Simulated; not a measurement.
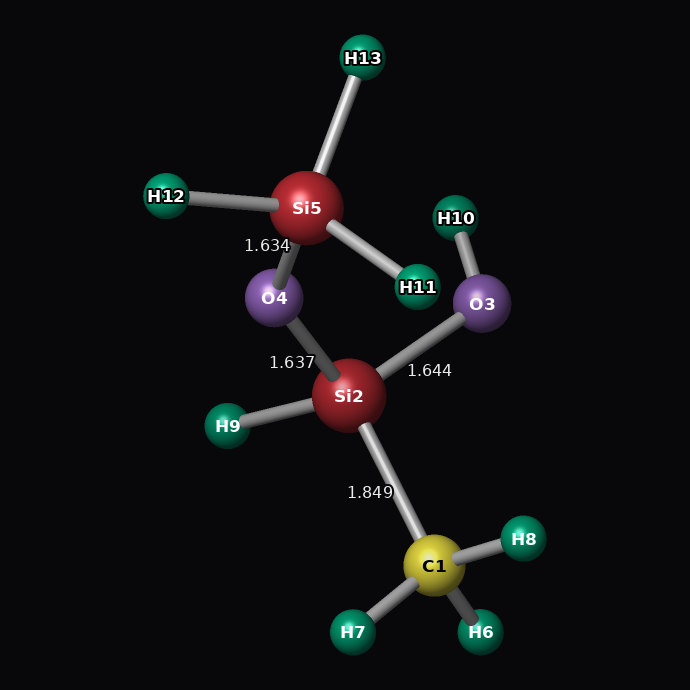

The numbers beside the sticks are distances in Å. Sticks don't show bond order. The computed structure is the end point of a PBE0-D4/def2-TZVP optimisation. No frequency run is at hand to confirm it as a minimum.

**Which of the marked bonds are single, double, triple or aromatic?**

C1–Si2 single; Si2–O3 single; Si2–O4 single; O4–Si5 single.

**Give the structure as SMILES.**

C[Si@H](O)O[SiH3]

Timing: the PBE0-D4/def2-TZVP relaxation behind this took 52 s of wall time on one NVIDIA H100 GPU, with 2 threads of AMD EPYC 7R13. Shared host and GPU; development build.
